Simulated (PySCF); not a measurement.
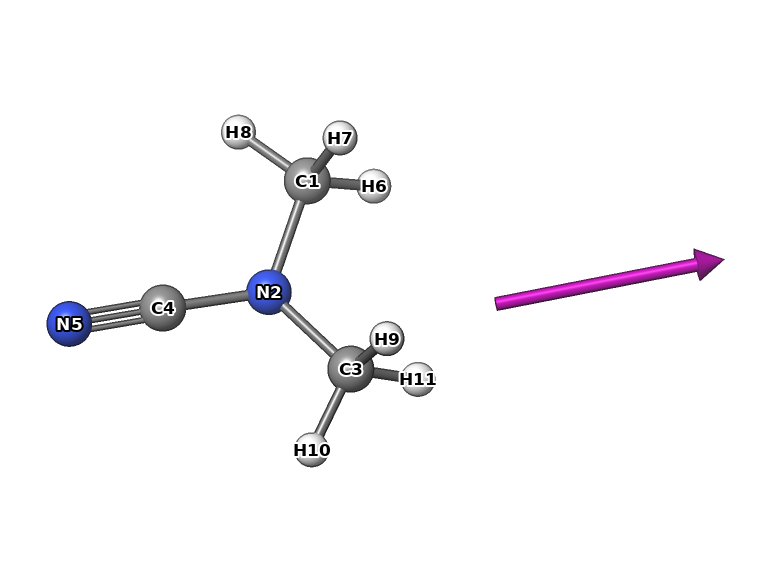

The arrow beside the molecule shows the direction of the dipole moment, from the negative to the positive end (its length means nothing). The computed structure is the end point of a GFN2-xTB optimisation. No frequency run is at hand to confirm it as a minimum. Method: PBE0/def2-SVPD, gas phase (PySCF 2.14.0).

Estimate the dipole moment.

5.00 D; it points from the side of N5 to the side of H6, H11 (the outermost atoms at the two ends).

Time and hardware: the TDDFT PBE0/def2-SVPD run behind this (11 atoms in its input) needed 14 s of wall time on one thread (processor not recorded).
